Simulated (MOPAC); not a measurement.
# C2H3BS (SMILES C=C1BS1), step by step

Aim: a geometry optimisation (singlet C2H3BS, PM7), then vibrational wavenumbers (singlet C2H3BS, PM7), then the charge distribution (singlet C2H3BS, PM7), then the excited states (singlet C2H3BS, INDO/S(6 orbitals)), then the energy (triplet C2H3BS, PM7), then a structure relaxation (triplet C2H3BS, PM7) of C2H3BS. 

Program for the calculation: MOPAC 23.2.5.

7 further runs of the same task are left out: 2 that didn't finish, 5 set aside as unsound or not needed.

### Step 1. Starting point

C2H3BS: 7 atoms, total charge 0, spin state singlet. SMILES: `C=C1BS1`. All atoms were displaced at random from a relaxed shape. The run starts from this shape.

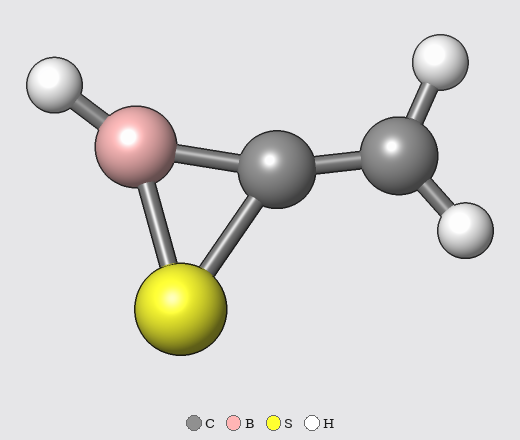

The structure, seen from a chosen angle (carbon grey, boron pink, sulfur yellow, hydrogen white).

### Step 2. A geometry optimisation at PM7 (run 1)

File run.mop:

```
PM7 GNORM=0.5 GRADIENTS CYCLES=300 AUX(PRECISION=6) THREADS=1
optimise of C2H3BS

C     -0.651800     1.004599    -0.389822
C     -0.003465    -0.051290    -0.011213
B      0.924819    -0.998075     0.707510
S     -0.178459    -1.795716    -0.509811
H     -1.472799     0.999368    -1.064662
H     -0.413888     1.991742     0.051916
H      1.786588    -1.203614     1.324588
```

Started as:

```
$ mopac run.mop
```

run.out:

```text
MOPAC v23.2.5
PM7 CALCULATION RESULTS

 *  PM7        - The PM7 Hamiltonian to be used
 *  THREADS=1  - MULTI-THREADING NOT USED
 *  CYCLES=    - DO A MAXIMUM OF 300 STEPS
 *  GNORM      - EXIT WHEN GRADIENT NORM DROPS BELOW 0.500
 *  AUX        - OUTPUT AUXILIARY INFORMATION
 *  GRADIENTS  - ALL GRADIENTS TO BE PRINTED
PM7 GNORM=0.5 GRADIENTS CYCLES=300 AUX(PRECISION=6) THREADS=1
 optimise of C2H3BS

   ATOM   CHEMICAL          X               Y               Z
  NUMBER   SYMBOL      (ANGSTROMS)     (ANGSTROMS)     (ANGSTROMS)

     1       C         -0.65180000  *   1.00459900  *  -0.38982200  *
     2       C         -0.00346500  *  -0.05129000  *  -0.01121300  *
     3       B          0.92481900  *  -0.99807500  *   0.70751000  *
     4       S         -0.17845900  *  -1.79571600  *  -0.50981100  *
     5       H         -1.47279900  *   0.99936800  *  -1.06466200  *
     6       H         -0.41388800  *   1.99174200  *   0.05191600  *
     7       H          1.78658800  *  -1.20361400  *   1.32458800  *

          CARTESIAN COORDINATES

    NO.       ATOM           X           Y           Z

     1         C         -0.6518      1.0046     -0.3898
     2         C         -0.0035     -0.0513     -0.0112
     3         B          0.9248     -0.9981      0.7075
     4         S         -0.1785     -1.7957     -0.5098
     5         H         -1.4728      0.9994     -1.0647
     6         H         -0.4139      1.9917      0.0519
     7         H          1.7866     -1.2036      1.3246

           Empirical Formula: C2 H3 B S  =     7 atoms

      MOLECULAR POINT GROUP   :   Cs

      RHF CALCULATION, NO. OF DOUBLY OCCUPIED LEVELS = 10

          Geometry optimization using EF

          DIAGONAL MATRIX USED AS START HESSIAN

 CYCLE:     1 TIME:   0.004 TIME LEFT:  2.00D  GRAD.:   302.930 HEAT:  51.52873
 CYCLE:     2 TIME:   0.008 TIME LEFT:  2.00D  GRAD.:   144.363 HEAT:  49.62418
 CYCLE:     3 TIME:   0.004 TIME LEFT:  2.00D  GRAD.:    91.797 HEAT:  46.25692
 CYCLE:     4 TIME:   0.004 TIME LEFT:  2.00D  GRAD.:   163.690 HEAT:  45.45495
 CYCLE:     5 TIME:   0.004 TIME LEFT:  2.00D  GRAD.:    49.566 HEAT:  44.59320
 CYCLE:     6 TIME:   0.004 TIME LEFT:  2.00D  GRAD.:    44.472 HEAT:  44.25638
 CYCLE:     7 TIME:   0.004 TIME LEFT:  2.00D  GRAD.:    38.825 HEAT:  43.92083
 CYCLE:     8 TIME:   0.004 TIME LEFT:  2.00D  GRAD.:    11.626 HEAT:  43.70548
 CYCLE:     9 TIME:   0.000 TIME LEFT:  2.00D  GRAD.:    13.478 HEAT:  43.51042
 CYCLE:    10 TIME:   0.004 TIME LEFT:  2.00D  GRAD.:    14.731 HEAT:  43.30962
 CYCLE:    11 TIME:   0.004 TIME LEFT:  2.00D  GRAD.:    18.268 HEAT:  43.08765
 CYCLE:    12 TIME:   0.004 TIME LEFT:  2.00D  GRAD.:     5.536 HEAT:  43.02804
 CYCLE:    13 TIME:   0.000 TIME LEFT:  2.00D  GRAD.:     6.055 HEAT:  42.99215
 CYCLE:    14 TIME:   0.004 TIME LEFT:  2.00D  GRAD.:     5.952 HEAT:  42.97439
 CYCLE:    15 TIME:   0.004 TIME LEFT:  2.00D  GRAD.:     3.712 HEAT:  42.94605
 CYCLE:    16 TIME:   0.004 TIME LEFT:  2.00D  GRAD.:     2.028 HEAT:  42.93481
 CYCLE:    17 TIME:   0.000 TIME LEFT:  2.00D  GRAD.:     1.372 HEAT:  42.92752
 CYCLE:    18 TIME:   0.004 TIME LEFT:  2.00D  GRAD.:     1.790 HEAT:  42.92502
 CYCLE:    19 TIME:   0.004 TIME LEFT:  2.00D  GRAD.:     0.993 HEAT:  42.92402
 CYCLE:    20 TIME:   0.004 TIME LEFT:  2.00D  GRAD.:     0.492 HEAT:  42.92344

     GRADIENT =  0.49191 IS LESS THAN CUTOFF =  0.50000

 -------------------------------------------------------------------------------
 PM7 GNORM=0.5 GRADIENTS CYCLES=300 AUX(PRECISION=6) THREADS=1
 optimise of C2H3BS

     GEOMETRY OPTIMISED USING EIGENVECTOR FOLLOWING (EF).
     SCF FIELD WAS ACHIEVED

                              PM7 CALCULATION

          FINAL HEAT OF FORMATION =         42.92344 KCAL/MOL =     179.59168 KJ/MOL

          COSMO AREA              =        109.55 SQUARE ANGSTROMS
          COSMO VOLUME            =         94.93 CUBIC ANGSTROMS

          GRADIENT NORM           =          0.49191          =       0.18593 PER ATOM
          IONIZATION POTENTIAL    =          9.146032 EV
          HOMO LUMO ENERGIES (EV) =         -9.146 -1.523
          NO. OF FILLED LEVELS    =         10
          MOLECULAR WEIGHT        =         69.9157         POINT GROUP:  Cs

          MOLECULAR DIMENSIONS (Angstroms)

            Atom       Atom       Distance
            H     7    H     5     4.63020
            H     6    S     4     3.53860
            H     5    B     3     0.01071

          SCF CALCULATIONS        =         25

          WALL-CLOCK TIME         =      0.086 SECONDS
          COMPUTATION TIME        =      0.065 SECONDS

          LARGEST ATOMIC GRADIENTS

          Atom     Label                     Cartesian Gradients           Cartesian Coordinates       |Gradient|
                                           X          Y          Z        X          Y          Z

             5       H                   0.264     -0.009     -0.022   -1.44196    1.18570   -1.06299      0.265
             3       B                  -0.211     -0.049      0.055    0.92758   -0.99950    0.66153      0.223
             7       H                   0.176      0.090     -0.099    1.79574   -0.98218    1.43827      0.221
             1       C                  -0.092      0.052      0.131   -0.63900    1.04713   -0.35192      0.168
             2       C                  -0.136     -0.027     -0.090   -0.08145   -0.12205   -0.07738      0.165
             4       S                   0.066     -0.083      0.028   -0.16275   -1.84604   -0.49869      0.110
             6       H                  -0.068      0.025     -0.003   -0.32648    1.96994    0.12195      0.072

       FINAL  POINT  AND  DERIVATIVES

   PARAMETER     ATOM    TYPE            VALUE        GRADIENT
      1          1  C    CARTESIAN X    -0.639000     -0.091675  KCAL/ANGSTROM
      2          1  C    CARTESIAN Y     1.047127      0.052269  KCAL/ANGSTROM
      3          1  C    CARTESIAN Z    -0.351917      0.131182  KCAL/ANGSTROM
      4          2  C    CARTESIAN X    -0.081454     -0.136007  KCAL/ANGSTROM
      5          2  C    CARTESIAN Y    -0.122054     -0.027373  KCAL/ANGSTROM
      6          2  C    CARTESIAN Z    -0.077376     -0.090225  KCAL/ANGSTROM
      7          3  B    CARTESIAN X     0.927578     -0.210683  KCAL/ANGSTROM
      8          3  B    CARTESIAN Y    -0.999501     -0.048558  KCAL/ANGSTROM
      9          3  B    CARTESIAN Z     0.661535      0.054810  KCAL/ANGSTROM
     10          4  S    CARTESIAN X    -0.162749      0.066151  KCAL/ANGSTROM
     11          4  S    CARTESIAN Y    -1.846038     -0.082596  KCAL/ANGSTROM
     12          4  S    CARTESIAN Z    -0.498689      0.028256  KCAL/ANGSTROM
     13          5  H    CARTESIAN X    -1.441963      0.264289  KCAL/ANGSTROM
     14          5  H    CARTESIAN Y     1.185701     -0.009068  KCAL/ANGSTROM
     15          5  H    CARTESIAN Z    -1.062986     -0.022067  KCAL/ANGSTROM
     16          6  H    CARTESIAN X    -0.326480     -0.067817  KCAL/ANGSTROM
     17          6  H    CARTESIAN Y     1.969937      0.024863  KCAL/ANGSTROM
     18          6  H    CARTESIAN Z     0.121952     -0.003021  KCAL/ANGSTROM
     19          7  H    CARTESIAN X     1.795742      0.175741  KCAL/ANGSTROM
     20          7  H    CARTESIAN Y    -0.982182      0.090461  KCAL/ANGSTROM
     21          7  H    CARTESIAN Z     1.438268     -0.098935  KCAL/ANGSTROM

   ATOM   CHEMICAL          X               Y               Z
  NUMBER   SYMBOL      (ANGSTROMS)     (ANGSTROMS)     (ANGSTROMS)

     1       C         -0.63900026  *   1.04712668  *  -0.35191696  *
     2       C         -0.08145412  *  -0.12205439  *  -0.07737644  *
     3       B          0.92757846  *  -0.99950120  *   0.66153462  *
     4       S         -0.16274877  *  -1.84603829  *  -0.49868930  *
     5       H         -1.44196342  *   1.18570098  *  -1.06298628  *
     6       H         -0.32648022  *   1.96993661  *   0.12195182  *
     7       H          1.79574208  *  -0.98218175  *   1.43826808  *

                             CARTESIAN COORDINATES

   1    C       -0.639000263     1.047126680    -0.351916959
   2    C       -0.081454123    -0.122054392    -0.077376444
   3    B        0.927578456    -0.999501196     0.661534618
   4    S       -0.162748768    -1.846038288    -0.498689295
   5    H       -1.441963421     1.185700983    -1.062986275
   6    H       -0.326480217     1.969936615     0.121951818
   7    H        1.795742079    -0.982181751     1.438268076

           Empirical Formula: C2 H3 B S  =     7 atoms

      MOLECULAR POINT GROUP   :   Cs

                  EIGENVALUES
 -28.66783 -25.17576 -18.37817 -15.81191 -14.65169 -13.74353 -12.35665 -11.14729
 -10.18238  -9.14603  -1.52328  -0.84960  -0.39126   0.11747   0.25556   0.37347
   0.75363   0.94917   1.55047   2.83278   5.28800   5.36482   5.69384   6.03261

              NET ATOMIC CHARGES AND DIPOLE CONTRIBUTIONS

  ATOM NO.   TYPE          CHARGE      No. of ELECS.   s-Pop       p-Pop       d-Pop
    1          C          -0.254721        4.2547     1.09235     3.16237
    2          C          -0.176083        4.1761     1.10605     3.07003
    3          B           0.103784        2.8962     0.71392     2.18230
    4          S          -0.048122        6.0481     1.91986     4.02681     0.10145
    5          H           0.157481        0.8425     0.84252
    6          H           0.162007        0.8380     0.83799
    7          H           0.055653        0.9443     0.94435
 DIPOLE           X         Y         Z       TOTAL
 POINT-CHG.     0.486     0.918     0.616     1.208
 HYBRID        -0.593    -0.092    -0.542     0.808
 SUM           -0.107     0.825     0.075     0.836

          ATOMIC ORBITAL ELECTRON POPULATIONS

     Atom    s        px        py        pz      x^2-y^2     xz        z^2       yz        xy
    1  C   1.09235   1.05569   1.04744   1.05924
    2  C   1.10605   1.07016   0.94026   1.05961
    3  B   0.71392   0.66878   0.93570   0.57782
    4  S   1.91986   1.47321   1.05724   1.49635   0.04110   0.02002   0.01659   0.01098   0.01277
    5  H   0.84252
    6  H   0.83799
    7  H   0.94435

 *                    *
 * JOB ENDED NORMALLY *
 *                    *

 TOTAL JOB TIME:             0.09 SECONDS

 == MOPAC DONE ==
```

Run time: 0.12 s. Hardware: 1 thread of Intel Xeon Platinum 8259CL at 2.50GHz (Skylake/Cascade Lake), shared host.

Step by step:

```csv
step,energy from the first frame kept (eV),largest force (eV/Å)
0,0.0000,8.9539
1,-0.0826,4.3793
2,-0.2286,2.9929
3,-0.2634,5.3204
4,-0.3008,1.6765
5,-0.3154,1.3486
6,-0.3299,1.2150
7,-0.3392,0.3476
8,-0.3477,0.3216
9,-0.3564,0.3977
10,-0.3660,0.6127
11,-0.3686,0.1215
12,-0.3702,0.1643
13,-0.3710,0.1858
14,-0.3722,0.0996
15,-0.3727,0.0456
16,-0.3730,0.0317
17,-0.3731,0.0579
18,-0.3731,0.0291
19,-0.3732,0.0115
```

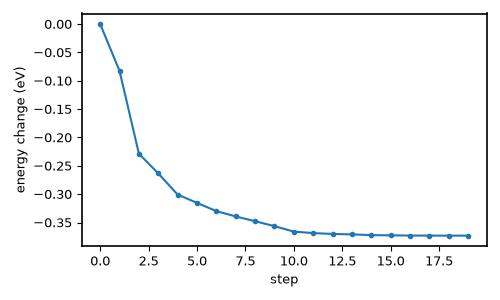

Energy along the run.

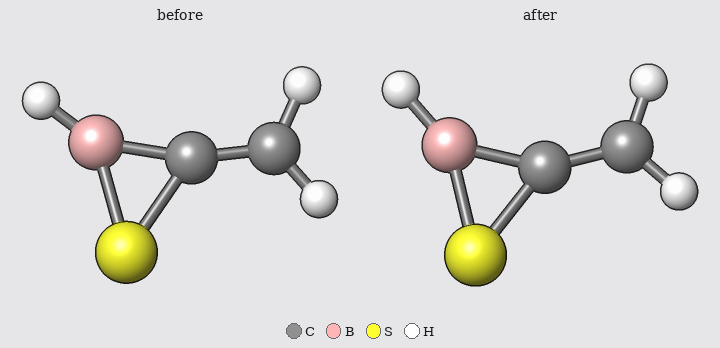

Before and after, at one scale.

After the run. Bond lengths: C1–C2 1.324 Å, C2–B3 1.528 Å, C2–S4 1.777 Å, B3–S4 1.803 Å, C1–H5 1.081 Å, C1–H6 1.083 Å, B3–H7 1.165 Å. Angles: C1–C2–B3 152.3°, C1–C2–S4 142.0°, B3–C2–S4 65.6°, C2–B3–S4 63.8°, C2–S4–B3 50.5°, C2–C1–H5 124.2°, C2–C1–H6 122.7°, C2–B3–H7 143.7°, S4–B3–H7 152.4°, H5–C1–H6 113.1°.

### Step 3. The harmonic vibrations at PM7 (run 2)

File run.mop:

```
PM7 THERMO(200,400,100) LET FORCE THREADS=1 AUX(PRECISION=6)
C2H3BS

C     -0.639000 +1     1.047127 +1    -0.351917 +1
C     -0.081454 +1    -0.122054 +1    -0.077376 +1
B      0.927578 +1    -0.999501 +1     0.661535 +1
S     -0.162749 +1    -1.846038 +1    -0.498689 +1
H     -1.441963 +1     1.185701 +1    -1.062986 +1
H     -0.326480 +1     1.969937 +1     0.121952 +1
H      1.795742 +1    -0.982182 +1     1.438268 +1
```

Started as:

```
$ mopac run.mop
```

run.out, cut to the lines that bear on the results:

```text
MOPAC v23.2.5
PM7 CALCULATION RESULTS
[...]
           Empirical Formula: C2 H3 B S  =     7 atoms
      MOLECULAR POINT GROUP   :   Cs
[...]
 DIPOLE           X         Y         Z       TOTAL
 POINT-CHG.    -0.478     1.109    -0.001     1.208
 HYBRID        -0.280    -0.758     0.008     0.808
 SUM           -0.758     0.351     0.007     0.836
          GRADIENT NORM =   0.53321
[...]
          ZERO POINT ENERGY      28.659 KCAL/MOL
[...]
 FREQUENCY           306.99         C 1 -- C 2         +22.3% (177.9%)      0.0%
[...]
           FORCE CONSTANT IN CARTESIAN COORDINATES (Millidynes/A)
    ATOM   CHEMICAL       X               Y               Z
   NUMBER   SYMBOL  FORCE CONSTANT  FORCE CONSTANT  FORCE CONSTANT
      1       C       48.432971        6.054857        2.118271
      2       C       50.488519        2.301062        0.965023
      3       B        4.277891        6.619864        0.623757
      4       S        1.832351        3.641560        0.150093
      5       H        1.969530        2.950162        0.337533
      6       H        1.887549        3.022598        0.333071
      7       H        1.028379        3.239660        0.137344
[...]
 * JOB ENDED NORMALLY *
[...]
```

Run time: 0.18 s. Hardware: 1 thread of Intel Xeon Platinum 8259CL at 2.50GHz (Skylake/Cascade Lake), shared host.

### Step 4. The charge distribution at PM7 (run 3)

File c2h3bs.mop:

```
PM7 DISP 1SCF PL DISP AUX(PRECISION=9) THREADS=1
C2H3BS

C     -0.639000 +1     1.047127 +1    -0.351917 +1
C     -0.081454 +1    -0.122054 +1    -0.077376 +1
B      0.927578 +1    -0.999501 +1     0.661535 +1
S     -0.162749 +1    -1.846038 +1    -0.498689 +1
H     -1.441963 +1     1.185701 +1    -1.062986 +1
H     -0.326480 +1     1.969937 +1     0.121952 +1
H      1.795742 +1    -0.982182 +1     1.438268 +1
```

Started as:

```
$ mopac c2h3bs.mop
```

c2h3bs.out:

```text
MOPAC v23.2.5
PM7 CALCULATION RESULTS

 *  PM7        - The PM7 Hamiltonian to be used
 *  1SCF       - DO 1 SCF AND THEN STOP
 *  THREADS=1  - MULTI-THREADING NOT USED
 *  AUX        - OUTPUT AUXILIARY INFORMATION
 *  DISP       - PRINT DISPERSION AND HYDROGEN BOND ENERGIES
 *  PL         - MONITOR CONVERGENCE IN DENSITY MATRIX
PM7 DISP 1SCF PL DISP AUX(PRECISION=9) THREADS=1
 C2H3BS

   ATOM   CHEMICAL          X               Y               Z
  NUMBER   SYMBOL      (ANGSTROMS)     (ANGSTROMS)     (ANGSTROMS)

     1       C         -0.63900000  *   1.04712700  *  -0.35191700  *
     2       C         -0.08145400  *  -0.12205400  *  -0.07737600  *
     3       B          0.92757800  *  -0.99950100  *   0.66153500  *
     4       S         -0.16274900  *  -1.84603800  *  -0.49868900  *
     5       H         -1.44196300  *   1.18570100  *  -1.06298600  *
     6       H         -0.32648000  *   1.96993700  *   0.12195200  *
     7       H          1.79574200  *  -0.98218200  *   1.43826800  *

          CARTESIAN COORDINATES

    NO.       ATOM           X           Y           Z

     1         C         -0.6390      1.0471     -0.3519
     2         C         -0.0815     -0.1221     -0.0774
     3         B          0.9276     -0.9995      0.6615
     4         S         -0.1627     -1.8460     -0.4987
     5         H         -1.4420      1.1857     -1.0630
     6         H         -0.3265      1.9699      0.1220
     7         H          1.7957     -0.9822      1.4383

           Empirical Formula: C2 H3 B S  =     7 atoms

      MOLECULAR POINT GROUP   :   Cs

      RHF CALCULATION, NO. OF DOUBLY OCCUPIED LEVELS = 10

 ITERATION   1 PLS= 0.100E+01 0.000E+00 ENERGY     2884.347074 DELTAE 2784.3470742
 ITERATION   2 PLS= 0.119E+01 0.000E+00 ENERGY       67.940276 DELTAE-2816.4067979
 ITERATION   3 PLS= 0.723E-01 0.000E+00 ENERGY       54.383381 DELTAE  -13.5568951
 ITERATION   4 PLS= 0.414E-01 0.000E+00 ENERGY       35.569257 DELTAE  -18.8141238
 ITERATION   5 PLS= 0.984E-02 0.000E+00 ENERGY       44.797122 DELTAE    9.2278649
 ITERATION   6 PLS= 0.264E-01 0.000E+00 ENERGY       43.547075 DELTAE   -1.2500476
 ITERATION   7 PLS= 0.186E-01 0.000E+00 ENERGY       42.273319 DELTAE   -1.2737561
 ITERATION   8 PLS= 0.249E-02 0.000E+00 ENERGY       42.937351 DELTAE    0.6640325
 ITERATION   9 PLS= 0.244E-02 0.000E+00 ENERGY       42.930056 DELTAE   -0.0072950
 ITERATION  10 PLS= 0.174E-02 0.000E+00 ENERGY       42.905848 DELTAE   -0.0242086
 ITERATION  11 PLS= 0.152E-03 0.000E+00 ENERGY       42.923551 DELTAE    0.0177032
 ITERATION  12 PLS= 0.736E-04 0.000E+00 ENERGY       42.923482 DELTAE   -0.0000686
 ITERATION  13 PLS= 0.546E-04 0.000E+00 ENERGY       42.923373 DELTAE   -0.0001087

 -------------------------------------------------------------------------------
 PM7 DISP 1SCF PL DISP AUX(PRECISION=9) THREADS=1
 C2H3BS

     1SCF WAS SPECIFIED, SO BFGS WAS NOT USED
     SCF FIELD WAS ACHIEVED

                              PM7 CALCULATION

          FINAL HEAT OF FORMATION =         42.92344 KCAL/MOL =     179.59169 KJ/MOL

          TOTAL ENERGY            =     -11947.36330 KCAL/MOL = ELECTRONIC ENERGY + CORE-CORE REPULSION
          ENERGY OF ATOMS         =      11990.47955 KCAL/MOL
                              SUM =         43.11625 KCAL/MOL
          DISPERSION ENERGY       =         -0.22922 KCAL/MOL
                              SUM =         42.88703 KCAL/MOL = FINAL HEAT OF FORMATION

     *    WARNING - An energy term is incorrect or missing!

     *    FINAL HEAT OF FORMATION     =     42.92344 KCAL/MOL
     *    SUM OF CONTRIBUTIONS TO HoF =     42.88703 KCAL/MOL
     *                     DIFFERENCE =      0.03642 KCAL/MOL

          TOTAL ENERGY            =       -518.08671 EV
          ELECTRONIC ENERGY       =      -1458.60750 EV
          CORE-CORE REPULSION     =        940.52080 EV
          COSMO AREA              =        109.55 SQUARE ANGSTROMS
          COSMO VOLUME            =         94.93 CUBIC ANGSTROMS

          IONIZATION POTENTIAL    =          9.146057 EV
          HOMO LUMO ENERGIES (EV) =         -9.146 -1.523
          NO. OF FILLED LEVELS    =         10
          MOLECULAR WEIGHT        =         69.9157         POINT GROUP:  Cs

          MOLECULAR DIMENSIONS (Angstroms)

            Atom       Atom       Distance
            H     7    H     5     4.63020
            H     6    S     4     3.53860
            H     7    B     3     0.01071

          SCF CALCULATIONS        =          1

          WALL-CLOCK TIME         =      0.023 SECONDS
          COMPUTATION TIME        =      0.011 SECONDS

   ATOM   CHEMICAL          X               Y               Z
  NUMBER   SYMBOL      (ANGSTROMS)     (ANGSTROMS)     (ANGSTROMS)

     1       C         -0.63900000  *   1.04712700  *  -0.35191700  *
     2       C         -0.08145400  *  -0.12205400  *  -0.07737600  *
     3       B          0.92757800  *  -0.99950100  *   0.66153500  *
     4       S         -0.16274900  *  -1.84603800  *  -0.49868900  *
     5       H         -1.44196300  *   1.18570100  *  -1.06298600  *
     6       H         -0.32648000  *   1.96993700  *   0.12195200  *
     7       H          1.79574200  *  -0.98218200  *   1.43826800  *

                             CARTESIAN COORDINATES

   1    C       -0.639000000     1.047127000    -0.351917000
   2    C       -0.081454000    -0.122054000    -0.077376000
   3    B        0.927578000    -0.999501000     0.661535000
   4    S       -0.162749000    -1.846038000    -0.498689000
   5    H       -1.441963000     1.185701000    -1.062986000
   6    H       -0.326480000     1.969937000     0.121952000
   7    H        1.795742000    -0.982182000     1.438268000

           Empirical Formula: C2 H3 B S  =     7 atoms

      MOLECULAR POINT GROUP   :   Cs

                  EIGENVALUES
 -28.66786 -25.17567 -18.37814 -15.81185 -14.65165 -13.74350 -12.35664 -11.14732
 -10.18239  -9.14606  -1.52330  -0.84962  -0.39131   0.11744   0.25554   0.37341
   0.75365   0.94918   1.55048   2.83278   5.28804   5.36488   5.69393   6.03276

              NET ATOMIC CHARGES AND DIPOLE CONTRIBUTIONS

  ATOM NO.   TYPE          CHARGE      No. of ELECS.   s-Pop       p-Pop       d-Pop
    1          C          -0.254763        4.2548     1.09235     3.16242
    2          C          -0.176037        4.1760     1.10606     3.06998
    3          B           0.103772        2.8962     0.71391     2.18232
    4          S          -0.048120        6.0481     1.91985     4.02680     0.10147
    5          H           0.157481        0.8425     0.84252
    6          H           0.162009        0.8380     0.83799
    7          H           0.055658        0.9443     0.94434
 DIPOLE           X         Y         Z       TOTAL
 POINT-CHG.     0.486     0.918     0.616     1.208
 HYBRID        -0.593    -0.093    -0.542     0.808
 SUM           -0.107     0.825     0.075     0.835

          ATOMIC ORBITAL ELECTRON POPULATIONS

     Atom    s        px        py        pz      x^2-y^2     xz        z^2       yz        xy
    1  C   1.09235   1.05571   1.04745   1.05926
    2  C   1.10606   1.07014   0.94025   1.05959
    3  B   0.71391   0.66879   0.93569   0.57784
    4  S   1.91985   1.47318   1.05727   1.49635   0.04111   0.02001   0.01659   0.01098   0.01278
    5  H   0.84252
    6  H   0.83799
    7  H   0.94434

 *                    *
 * JOB ENDED NORMALLY *
 *                    *

 TOTAL JOB TIME:             0.03 SECONDS

 == MOPAC DONE ==
```

It took 0.06 s on 1 thread of Intel Xeon Platinum 8259CL at 2.50GHz (Skylake/Cascade Lake), shared host.

Atomic charges (e):

```csv
atom,program's own
C1,-0.255
C2,-0.176
B3,+0.104
S4,-0.048
H5,+0.157
H6,+0.162
H7,+0.056
```

(Part 1 of 3 ends here.)
